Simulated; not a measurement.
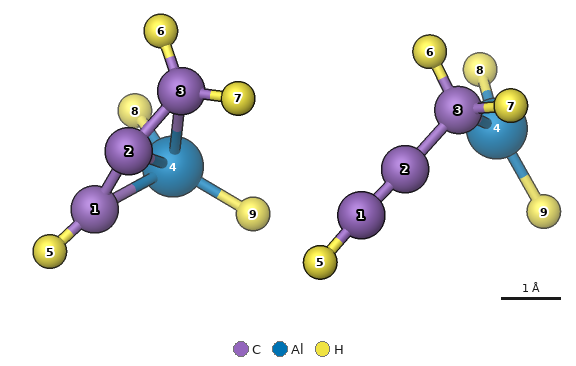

Two geometries of C3H5Al, drawn at one scale. One is the start of a relaxation, the other its converged end. Style: ball-and-stick. Shown from a free direction.

Computed with an electronic-structure code, UKS PBE/cc-pVDZ. Settings: collinear spin; force threshold 0.02 eV/Å; at most 50 steps.

**Which geometry has the lower energy?**

The left one is the relaxed one. The run was meant to prepare an end point of a later path (hydrogen shift) calculation, from a guessed geometry; whether the relaxed structure still is that end point isn't judged here. Over 17 accepted moves (20 points after the start) the energy falls by 1.018 eV. The largest force component goes from 7.4 to 0.009 eV/Å. The line search rejected the trial steps at points 13, 16, 18 of the run, counted from 0. The largest move after the best rigid fit is that of H8, 1.25 Å. Largest moves by element: H 1.25 Å, C 1.02 Å, Al 0.93 Å. Among the contacts that change: C1–Al4 3.786 → 2.077 Å, C2–Al4 2.819 → 2.144 Å, C3–Al4 1.927 → 2.374 Å, C1–C2 1.148 → 1.294 Å. New bonds form, among them: C1–Al4 (3.79 → 2.08 Å). Bond angles that change, for instance: C2–C3–Al4 113.0° → 63.4°, C2–C1–H5 177.3° → 135.5°, C1–C2–C3 178.5° → 151.2°. Cost: 21 s on 2 threads of Intel(R) Xeon(R) 6975P-C (Granite Rapids) (shared host), peak memory 0.17 GiB.
